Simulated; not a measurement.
# Scatterers in a linear Fe chain, part 3 of 7

Aim: how strongly do single defects scatter electrons in this chain?

DFT RPBE, plane waves, PAW; relaxation of a chain's period (the session's first sound run).

So far. Step 2 (The relaxed wire): The cell's length comes to 2.326 Å with an absolute moment of 3.40 μB a cell. Step 3 (The wire at its relaxed period): At the computed energy nearest the Fermi level there are 1 spin-up and 5 spin-down channels, and the thermal average gives 3.00 G₀.

## Step 4: Relaxing the junction, 15 atoms, defect OH placed at the side, bridge site

This step: DFT RPBE, plane waves, PAW; relaxation of a junction in a chain, ends held.

System of this step: linear Fe chain, OH placed at the side, bridge site. The cell holds 15 atoms: 13 Fe, 1 O and 1 H. Its edges and angles: a = 7.500 Å, b = 7.500 Å, c = 30.240 Å, α = 90.0°, β = 90.0°, γ = 90.0°. Regions: held atoms, 7 atoms (7 Fe); free atoms, 8 atoms (6 Fe, 1 O and 1 H). Vacuum lies along a and b. The structure's axis is c.

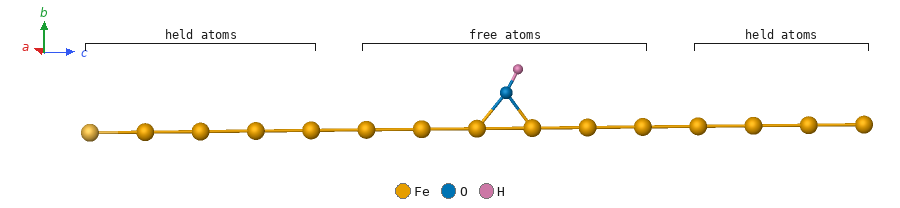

The cell of this step (iron orange, oxygen blue, hydrogen pink). Some periodic images of atoms are drawn too.

8 atoms at the defect are free to relax, while 7 stay where the perfect chain has them, so that the ends still repeat as a lead.

The input, input.yaml:

```yaml
crystal:
  lattice:
    - [7.5, 0.0, 0.0]
    - [0.0, 7.5, 0.0]
    - [0.0, 0.0, 30.2395053134]
  atoms:
    - { symbol: Fe, position: [0.5, 0.5, 0.0], spin: 3.05 }
    - { symbol: Fe, position: [0.5, 0.5, 0.076923077], spin: 3.05 }
    - { symbol: Fe, position: [0.5, 0.5, 0.153846154], spin: 3.05 }
    - { symbol: Fe, position: [0.5, 0.5, 0.230769231], spin: 3.05 }
    - { symbol: Fe, position: [0.5, 0.5, 0.307692308], spin: 3.05 }
    - { symbol: Fe, position: [0.5, 0.5, 0.384615385], spin: 3.05 }
    - { symbol: Fe, position: [0.5, 0.5, 0.461538462], spin: 3.05 }
    - { symbol: Fe, position: [0.5, 0.5, 0.538461538], spin: 3.05 }
    - { symbol: Fe, position: [0.5, 0.5, 0.615384615], spin: 3.05 }
    - { symbol: Fe, position: [0.5, 0.5, 0.692307692], spin: 3.05 }
    - { symbol: Fe, position: [0.5, 0.5, 0.769230769], spin: 3.05 }
    - { symbol: Fe, position: [0.5, 0.5, 0.846153846], spin: 3.05 }
    - { symbol: Fe, position: [0.5, 0.5, 0.923076923], spin: 3.05 }
    - { symbol: O, position: [0.5, 0.696941169, 0.502134364], spin: 0.3 }
    - { symbol: H, position: [0.5, 0.826274502, 0.518669026] }
magnetization:
  spin_polarized: true
kpoints:
  mp_grid: { grid: [1, 1, 2] }
scf:
  occupations: { method: fermi_dirac, width: 0.05 }
hamiltonian:
  xc: rpbe
relax:
  constraints: [{ sites: [0, 1, 2, 3, 10, 11, 12] }]
  f_tol: 0.03
  max_steps: 40
```

Started as:

```
$ dft run input.yaml --threads 4 --pin off --max-ram 8192MiB --backend cpu --events-out ev --progress --plain --runs-dir out
```

Numbers of over 12 decimals in the logs are rounded to 6 here.

What it wrote:

```text
[...]
Crystal: 15 atoms, lattice volume = 1700.972 Å³
Basis set: ecut = 420 eV, 33293 PW (Γ), exchange–correlation on 108×108×432 points (8 copies of the dense FFT grid, shifted against one another)
Bands: 153, of which v1, the nominal top of the filled ones, is band 108 counted from 1 (107 counted from 0)
Symmetry: 2 space group operations
[...]
k-points: 2
[...]
Starting moments: Σ|m| = 39.95 μB on 14 of 15 sites
[...]
SCF iter   1: F=—  HF=-58841.751385 eV  |F-HF|=—  |Δ(HF+E_count)|=         —  Δρ=2.86e-2 (↑2.86e-2 ↓1.96e-2)  dr2=2.17e1  dr2_m=5.22e0  M=44.289 μB ∫|m|=44.400 μB  β_m=0.30  ethr=3.10e-3  ⟨swp⟩=8.0  Hψ=2626  notcnv=0  defer=13
[...]
SCF iter  35: F=-58856.950796 eV  HF=-58856.950801 eV  |F-HF|=4.13e-6  |Δ(HF+E_count)|=   5.93e-6  Δρ=2.07e-5 (↑4.32e-6 ↓2.07e-5)  dr2=6.65e-6  dr2_m=1.58e-6  M=43.948 μB ∫|m|=44.288 μB  ethr=3.53e-9  ⟨swp⟩=2.0  Hψ=1662  notcnv=0
at 1 of the mixer's solves, the last at iteration 24, it left a direction of its history that read negative out of its fit and stepped the other way along it
SCF 1 converged in 35 iterations: F = -58856.950796 eV  dr2 = 6.65e-6
[...]
relax step   1: F+E_penalty+E_count = -58856.95079649 eV  Δ(F+E_penalty+E_count) = +0.000e0 eV  max|allowed force component| = 4.408e0 eV/Å  Δτ_max = 0.0000 Å  (35 SCF iters, dr2 threshold 2.25e-5 eV, accepted)
[...]
Starting moments: Σ|m| = 39.95 μB on 14 of 15 sites; this step starts from the density that it was given
[...]
SCF iter   9: F=-58857.274485 eV  HF=-58857.274558 eV  |F-HF|=7.26e-5  |Δ(HF+E_count)|=   8.08e-5  Δρ=6.53e-5 (↑1.32e-5 ↓6.53e-5)  dr2=9.13e-5  dr2_m=1.52e-5  M=43.969 μB ∫|m|=44.322 μB  ethr=2.41e-8  ⟨swp⟩=2.2  Hψ=1898  notcnv=0
SCF 2 converged in 9 iterations: F = -58857.274485 eV  dr2 = 9.13e-5
relax step   2: F+E_penalty+E_count = -58857.27448528 eV  Δ(F+E_penalty+E_count) = -3.237e-1 eV  max|allowed force component| = 2.321e0 eV/Å  Δτ_max = 0.1055 Å  (9 SCF iters, dr2 threshold 1.00e-4 eV, accepted)
SCF iter   1: F=—  HF=-58857.249833 eV  |F-HF|=—  |Δ(HF+E_count)|=         —  Δρ=5.25e-3 (↑3.20e-3 ↓5.25e-3)  dr2=3.63e-1  dr2_m=1.27e-1  M=43.967 μB ∫|m|=44.332 μB  β_m=0.30  ethr=1.34e-3  ⟨swp⟩=4.8  Hψ=1909  notcnv=0  defer=52
[...]
SCF iter  14: F=-58857.435006 eV  HF=-58857.435024 eV  |F-HF|=1.83e-5  |Δ(HF+E_count)|=   4.22e-5  Δρ=3.93e-5 (↑4.40e-6 ↓3.93e-5)  dr2=3.07e-5  dr2_m=6.26e-6  M=43.977 μB ∫|m|=44.340 μB  ethr=9.89e-9  ⟨swp⟩=1.0  Hψ=1684  notcnv=0
SCF 3 converged in 14 iterations: F = -58857.435006 eV  dr2 = 3.07e-5
[...]
relax step   3: F+E_penalty+E_count = -58857.43500603 eV  Δ(F+E_penalty+E_count) = -1.605e-1 eV  max|allowed force component| = 1.417e0 eV/Å  Δτ_max = 0.1950 Å  (14 SCF iters, dr2 threshold 1.00e-4 eV, accepted)
[... from here on, the SCF cycles and remarks between the steps are left out ...]
relax step   4: F+E_penalty+E_count = -58857.57254889 eV  Δ(F+E_penalty+E_count) = -1.375e-1 eV  max|allowed force component| = 3.354e-1 eV/Å  Δτ_max = 0.2000 Å  (18 SCF iters, dr2 threshold 1.00e-4 eV, accepted)
relax step   5: F+E_penalty+E_count = -58857.60129934 eV  Δ(F+E_penalty+E_count) = -2.875e-2 eV  max|allowed force component| = 1.770e0 eV/Å  Δτ_max = 0.1949 Å  (22 SCF iters, dr2 threshold 7.03e-6 eV, accepted)
relax step   6: F+E_penalty+E_count = -58857.65742690 eV  Δ(F+E_penalty+E_count) = -5.613e-2 eV  max|allowed force component| = 8.781e-1 eV/Å  Δτ_max = 0.1648 Å  (9 SCF iters, dr2 threshold 1.00e-4 eV, accepted)
relax step   7: F+E_penalty+E_count = -58857.72937977 eV  Δ(F+E_penalty+E_count) = -7.195e-2 eV  max|allowed force component| = 2.845e-1 eV/Å  Δτ_max = 0.2000 Å  (34 SCF iters, dr2 threshold 1.00e-4 eV, accepted)
relax step   8: F+E_penalty+E_count = -58857.79818812 eV  Δ(F+E_penalty+E_count) = -6.881e-2 eV  max|allowed force component| = 6.110e-1 eV/Å  Δτ_max = 0.1927 Å  (16 SCF iters, dr2 threshold 8.50e-6 eV, accepted)
relax step   9: F+E_penalty+E_count = -58857.87195544 eV  Δ(F+E_penalty+E_count) = -7.377e-2 eV  max|allowed force component| = 6.526e-1 eV/Å  Δτ_max = 0.1931 Å  (11 SCF iters, dr2 threshold 3.92e-5 eV, accepted)
relax step  10: F+E_penalty+E_count = -58857.95372844 eV  Δ(F+E_penalty+E_count) = -8.177e-2 eV  max|allowed force component| = 3.075e-1 eV/Å  Δτ_max = 0.1954 Å  (10 SCF iters, dr2 threshold 1.00e-4 eV, accepted)
relax step  11: F+E_penalty+E_count = -58858.02351089 eV  Δ(F+E_penalty+E_count) = -6.978e-2 eV  max|allowed force component| = 2.273e-1 eV/Å  Δτ_max = 0.1948 Å  (13 SCF iters, dr2 threshold 2.10e-5 eV, accepted)
relax step  12: F+E_penalty+E_count = -58858.07963510 eV  Δ(F+E_penalty+E_count) = -5.612e-2 eV  max|allowed force component| = 2.349e-1 eV/Å  Δτ_max = 0.1957 Å  (12 SCF iters, dr2 threshold 1.15e-5 eV, accepted)
relax step  13: F+E_penalty+E_count = -58858.11251956 eV  Δ(F+E_penalty+E_count) = -3.288e-2 eV  max|allowed force component| = 1.239e-1 eV/Å  Δτ_max = 0.1922 Å  (12 SCF iters, dr2 threshold 3.01e-5 eV, accepted)
relax step  14: F+E_penalty+E_count = -58858.14561594 eV  Δ(F+E_penalty+E_count) = -3.310e-2 eV  max|allowed force component| = 9.604e-2 eV/Å  Δτ_max = 0.2000 Å  (16 SCF iters, dr2 threshold 4.28e-6 eV, accepted)
relax step  15: F+E_penalty+E_count = -58858.18597133 eV  Δ(F+E_penalty+E_count) = -4.036e-2 eV  max|allowed force component| = 8.109e-2 eV/Å  Δτ_max = 0.1955 Å  (16 SCF iters, dr2 threshold 2.57e-6 eV, accepted)
relax step  16: F+E_penalty+E_count = -58858.22476473 eV  Δ(F+E_penalty+E_count) = -3.879e-2 eV  max|allowed force component| = 9.996e-2 eV/Å  Δτ_max = 0.1941 Å  (16 SCF iters, dr2 threshold 3.95e-6 eV, accepted)
relax step  17: F+E_penalty+E_count = -58858.24988192 eV  Δ(F+E_penalty+E_count) = -2.512e-2 eV  max|allowed force component| = 6.829e-2 eV/Å  Δτ_max = 0.1939 Å  (13 SCF iters, dr2 threshold 7.12e-6 eV, accepted)
relax step  18: F+E_penalty+E_count = -58858.25298608 eV  Δ(F+E_penalty+E_count) = -3.104e-3 eV  max|allowed force component| = 1.446e-1 eV/Å  Δτ_max = 0.1979 Å  (17 SCF iters, dr2 threshold 2.18e-6 eV, accepted)
relax step  19: F+E_penalty+E_count = -58858.25786077 eV  Δ(F+E_penalty+E_count) = -4.875e-3 eV  max|allowed force component| = 5.579e-2 eV/Å  Δτ_max = 0.0716 Å  (11 SCF iters, dr2 threshold 9.75e-6 eV, accepted)
relax step  20: F+E_penalty+E_count = -58858.25834791 eV  Δ(F+E_penalty+E_count) = -4.871e-4 eV  max|allowed force component| = 9.185e-2 eV/Å  Δτ_max = 0.0880 Å  (16 SCF iters, accepted)
relax step  21: F+E_penalty+E_count = -58858.25971010 eV  Δ(F+E_penalty+E_count) = -1.362e-3 eV  max|allowed force component| = 2.413e-2 eV/Å  Δτ_max = 0.0395 Å  (11 SCF iters, dr2 threshold 1.26e-6 eV, accepted)
relax step  22: F+E_penalty+E_count = -58858.25971152 eV  Δ(F+E_penalty+E_count) = -1.424e-6 eV  max|allowed force component| = 2.452e-2 eV/Å  Δτ_max = 0.0000 Å  (6 SCF iters, accepted)
relax step  23: F+E_penalty+E_count = -58858.26031068 eV  Δ(F+E_penalty+E_count) = -5.992e-4 eV  max|allowed force component| = 1.254e-2 eV/Å  Δτ_max = 0.0381 Å  (16 SCF iters, accepted)
relax step  24: F+E_penalty+E_count = -58858.26082797 eV  Δ(F+E_penalty+E_count) = -5.173e-4 eV  max|allowed force component| = 1.016e-2 eV/Å  Δτ_max = 0.0638 Å  (18 SCF iters, accepted)
SCF iter   1: F=—  HF=-58858.236991 eV  |F-HF|=—  |Δ(HF+E_count)|=         —  Δρ=2.45e-3 (↑1.37e-3 ↓2.45e-3)  dr2=6.16e-2  dr2_m=2.81e-2  M=43.026 μB ∫|m|=44.354 μB  β_m=0.65  ethr=3.00e-4  ⟨swp⟩=4.2  Hψ=1638  notcnv=0  defer=70
[...]
SCF iter  19: F=-58858.261011 eV  HF=-58858.261011 eV  |F-HF|=6.28e-8  |Δ(HF+E_count)|=   8.51e-9  Δρ=1.33e-6 (↑4.18e-7 ↓1.33e-6)  dr2=6.63e-8  dr2_m=5.58e-9  M=43.025 μB ∫|m|=44.350 μB  ethr=3.15e-11  ⟨swp⟩=3.0  Hψ=1496  notcnv=0
SCF 25 converged in 19 iterations: F = -58858.261011 eV  dr2 = 6.63e-8
relax step  25: F+E_penalty+E_count = -58858.26101089 eV  Δ(F+E_penalty+E_count) = -1.829e-4 eV  max|allowed force component| = 6.101e-3 eV/Å  Δτ_max = 0.0558 Å  (19 SCF iters, accepted)
an SCF from ferrimagnetic starting moments (3.11, 3.16, 3.13, 3.09, 3.21, -3.16, -3.15, 3.25, 3.07, 3.05, 3.05, 3.12, 3.15, 0.30, 0.00 Bohr magnetons, atom by atom) was not made, so that it is not known whether that order lies lower: the deck asks for what bars it, or types moments that do (magnetization.spin_polarized, in the input reference, names some of the keys), or the run goes by scf.lower_state_search: light, the default, which as a rule tries one only behind a close that has lost an order of both signs, or on which an open d or half-filled 4f shell of a PAW file has lost a moment that was set nearer to Hund's than to what is left; [rest of the remark cut]
SCF converged after 19 iterations
Magnetization: 43.0254 μB (129.0127 up, 85.9873 down)
Absolute magnetization: 44.3532 μB (∫|ρ↑−ρ↓|, with the PAW one-centre terms)
[...]
Per-site moments (μB) at R_I (Å): [(2.994771, 0.959523), (3.043811, 0.959523), (3.008821, 0.959523), (2.915181, 0.907409), (3.017985, 0.907409), (2.944945, 0.880401), (2.884553, 0.848408), (2.908633, 0.812844), (2.934233, 0.945243), (2.790957, 0.903960), (2.759453, 0.903960), (3.007722, 0.959523), (3.026344, 0.959523), (0.024885, 0.401964), (0.00202205, 0.401964)]
Free energy (F): -58858.261011 eV
[...]
Internal energy: -58858.078886 eV  (E = F + TS)
E sigma→0 (E₀):  -58858.169948 eV
Entropy (-TS):   -0.182125 eV (-12.142 meV/atom)
Fermi energy:    -1.564353 eV
[...]
--- Forces (eV/Å), atoms counted from 1 ---
  atom   1  Fe     0.00000000     0.13123935    -0.10734096
  atom   2  Fe     0.00000000    -0.08855595     0.22253139
  atom   3  Fe     0.00000000     0.09113597    -0.64975957
  atom   4  Fe     0.00000000    -0.03533482     0.81999879
  atom   5  Fe     0.00000000     0.00037077    -0.00225480
  atom   6  Fe     0.00000000     0.00029861    -0.00169160
  atom   7  Fe     0.00000000     0.00294314     0.00040598
  atom   8  Fe     0.00000000    -0.00518928     0.00216038
  atom   9  Fe     0.00000000     0.00187926     0.00300844
  atom  10  Fe     0.00000000    -0.00610135     0.00282740
  atom  11  Fe     0.00000000    -0.17825652    -0.40769398
  atom  12  Fe     0.00000000     0.21629709     0.09198032
  atom  13  Fe     0.00000000    -0.13210097     0.03252168
  atom  14  O      0.00000000     0.00297494    -0.00180977
  atom  15  H      0.00000000    -0.00153404    -0.00492524
  max |Σ_I F_I| component: 6.62e-5 eV/Å
--- Relaxed structure (25 steps of the walk, 25 accepted, 0 SCFs on fresh bases) ---
  F+E_penalty+E_count = -58858.26101089 eV   max|allowed force component| = 6.101e-3 eV/Å
  atoms:
    - { symbol: Fe, position: [0.5, 0.5, 0.0] }
    - { symbol: Fe, position: [0.5, 0.5, 0.076923077] }
    - { symbol: Fe, position: [0.5, 0.5, 0.153846154] }
    - { symbol: Fe, position: [0.5, 0.5, 0.230769] }
    - { symbol: Fe, position: [0.5, 0.545062, 0.302651] }
    - { symbol: Fe, position: [0.5, 0.554530, 0.406093] }
    - { symbol: Fe, position: [0.5, 0.578062, 0.476432] }
    - { symbol: Fe, position: [0.5, 0.502127, 0.600734] }
    - { symbol: Fe, position: [0.5, 0.531516, 0.679501] }
    - { symbol: Fe, position: [0.5, 0.751126, 0.732185] }
    - { symbol: Fe, position: [0.5, 0.5, 0.769230769] }
    - { symbol: Fe, position: [0.5, 0.5, 0.846153846] }
    - { symbol: Fe, position: [0.5, 0.5, 0.923076923] }
    - { symbol: O, position: [0.5, 0.626750, 0.543366] }
    - { symbol: H, position: [0.5, 0.755444, 0.547797] }
```

Elapsed: 4.1 min, on 4 threads of AMD EPYC 9R45, shared host; peak memory 4.1 GiB; 16 min of CPU time.

Step by step (22 of 25):

```csv
step,energy less that of the first step (eV),largest force component (eV/Å)
1,0.0000,4.4082
2,-0.3237,2.3213
3,-0.4842,1.4166
4,-0.6218,0.3354
6,-0.7066,0.8781
7,-0.7786,0.2845
8,-0.8474,0.6110
9,-0.9212,0.6526
10,-1.0029,0.3075
11,-1.0727,0.2273
12,-1.1288,0.2349
14,-1.1948,0.0960
15,-1.2352,0.0811
16,-1.2740,0.1000
17,-1.2991,0.0683
18,-1.3022,0.1446
19,-1.3071,0.0558
20,-1.3076,0.0919
22,-1.3089,0.0245
23,-1.3095,0.0125
24,-1.3100,0.0102
25,-1.3102,0.0061
```

Forces are held to the 2 operations that the run works with; a distortion that breaks them can't arise in this run.

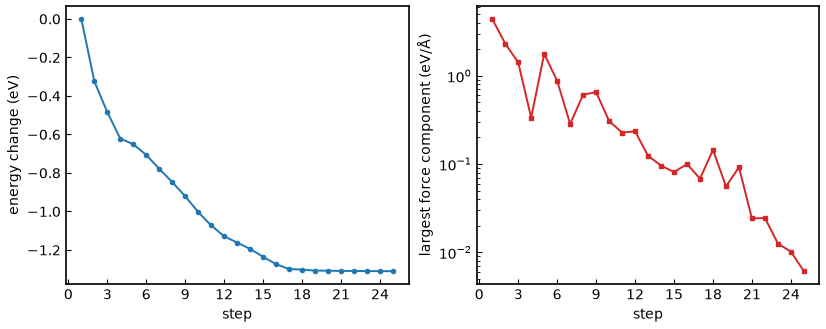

Energy and largest force along the relaxation.

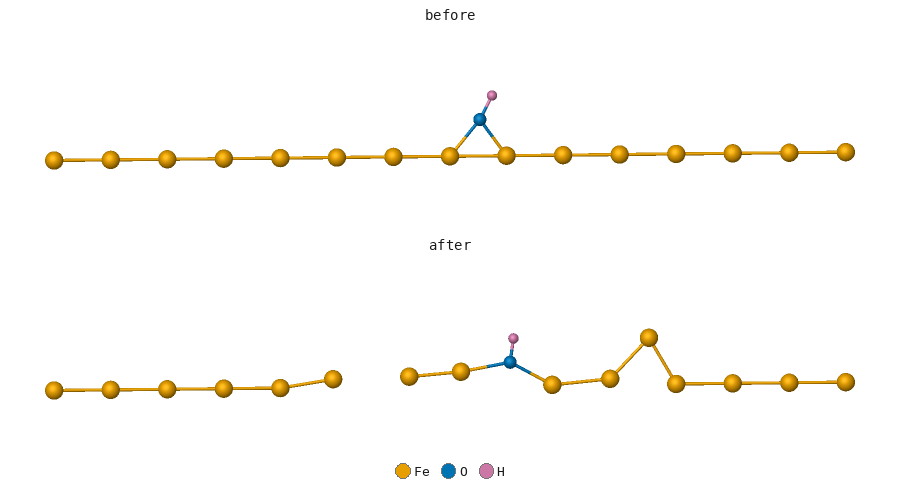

Before and after, at one scale.

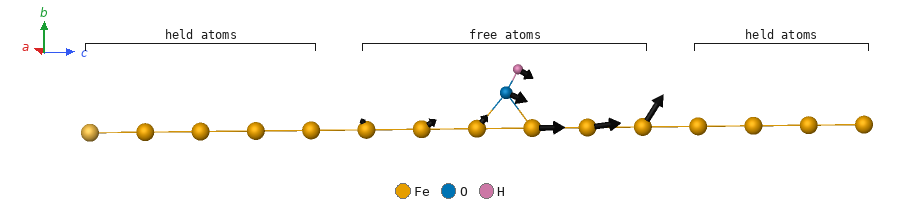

Displacements in the relaxation, scaled; the longest in the cell stands for 2.24 Å. Some periodic images of atoms are drawn too.

The atoms that moved most (Å):

```csv
atom,dx,dy,dz,length
Fe10,0.000,1.883,1.206,2.236
Fe9,0.000,0.236,1.939,1.953
Fe8,0.000,0.016,1.883,1.883
O14,0.000,-0.526,1.247,1.353
H15,0.000,-0.531,0.881,1.029
Fe6,0.000,0.409,0.649,0.768
Fe7,0.000,0.585,0.450,0.739
Fe5,0.000,0.338,-0.152,0.371
```

Final coordinates:

```cif
data_structure
_symmetry_space_group_name_H-M 'P 1'
_symmetry_Int_Tables_number 1
_cell_length_a 7.5000
_cell_length_b 7.5000
_cell_length_c 30.2395
_cell_angle_alpha 90.000
_cell_angle_beta 90.000
_cell_angle_gamma 90.000
_cell_volume 1700.97
loop_
_atom_site_label
_atom_site_type_symbol
_atom_site_fract_x
_atom_site_fract_y
_atom_site_fract_z
_atom_site_occupancy
Fe1 Fe 0.50000 0.50000 0.00000 1
Fe2 Fe 0.50000 0.50000 0.07692 1
Fe3 Fe 0.50000 0.50000 0.15385 1
Fe4 Fe 0.50000 0.50000 0.23077 1
Fe5 Fe 0.50000 0.54506 0.30265 1
Fe6 Fe 0.50000 0.55453 0.40609 1
Fe7 Fe 0.50000 0.57806 0.47643 1
Fe8 Fe 0.50000 0.50213 0.60073 1
Fe9 Fe 0.50000 0.53152 0.67950 1
Fe10 Fe 0.50000 0.75113 0.73219 1
Fe11 Fe 0.50000 0.50000 0.76923 1
Fe12 Fe 0.50000 0.50000 0.84615 1
Fe13 Fe 0.50000 0.50000 0.92308 1
O14 O 0.50000 0.62675 0.54337 1
H15 H 0.50000 0.75544 0.54780 1
```

Numbers from this step:

```yaml
energy_at_zero_smearing: -58858.1699 eV
total_moment: 43.03 μB
absolute_moment: 44.35 μB
```

Site moment by atom:

```csv
atom,site moment (μB)
Fe1,2.99
Fe2,3.04
Fe3,3.01
Fe4,2.92
Fe5,3.02
Fe6,2.94
Fe7,2.88
Fe8,2.91
Fe9,2.93
Fe10,2.79
Fe11,2.76
Fe12,3.01
Fe13,3.03
O14,0.02
H15,0.00
```

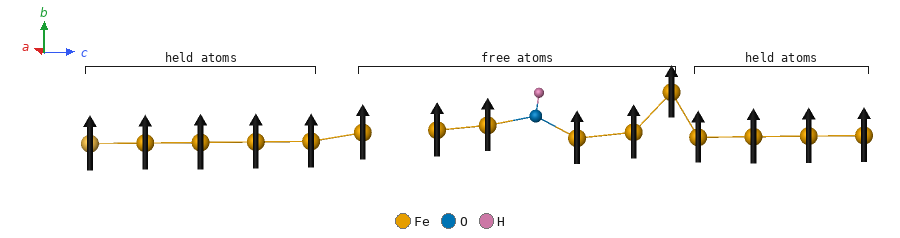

Site moment as arrows, the longest 3.04 μB. Up and down stand for the sign. Arrows give size and sign along the axis of quantisation, drawn up and down the page. Some periodic images of atoms are drawn too.

The largest force component on a free atom ends at 0.006 eV/Å, under the limit of 0.03. O ends nearest to H at 0.97 Å, Fe at 1.97 Å and Fe at 2.06 Å. 5 atoms of the wire itself, hydrogen apart, moved by over 0.45 Å, up to 2.24 Å.

[end of part 3 of 7]

[Logs are printed without paths, hosts, clocks, repeated set-up lines and the standing remarks that a program may print on its own settings, such as how far it seeks lower states.]

[Hosts, paths, dates, database ids (printed as entryN), source tags and the programs' standing remarks are cut or masked in the printed files.]
